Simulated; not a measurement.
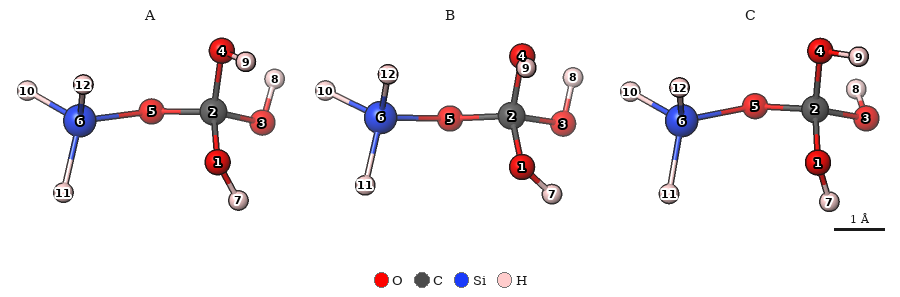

3 geometries from one relaxation of CH6O4Si (coarse preliminary run), in shuffled order. Style: ball-and-stick. Shown at a tilt.

The start comes from a force field.

Computed with RKS PBE-D4/def2-SVP. (force threshold 0.03 eV/Å; at most 200 steps)

Put them in the order of the run, from the start to the converged end.

B, A, C. They are steps 0, 4, 11, at +0.550 eV, +0.084 eV relative to the last. After 9 accepted moves (11 points after the start) the energy has fallen by 0.550 eV. Largest force component: 3.3 eV/Å at the start, 0.019 eV/Å at the end. The line search rejected the trial steps at points 5, 9 of the run, counted from 0. The atom that moves furthest after the best rigid fit is H9 (0.70 Å). By element the largest moves are H 0.70 Å, O 0.29 Å, C 0.20 Å, Si 0.08 Å. Among the contacts that change: Si6–H11 1.458 → 1.504 Å, O1–C2 1.355 → 1.399 Å, O1–H7 0.935 → 0.977 Å, O5–Si6 1.669 → 1.705 Å. Among the angles between lasting bonds that change: O3–C2–O4 106.1° → 113.8°, C2–O3–H8 98.7° → 106.0°, O4–C2–O5 112.3° → 106.9°. Among other motions, groups turn about C2–O4 by about 55°, C2–O3 by about 55°, O1–C2 by about 25°. Cost: 14 s on 4 threads of Arm Neoverse V2 (shared host).
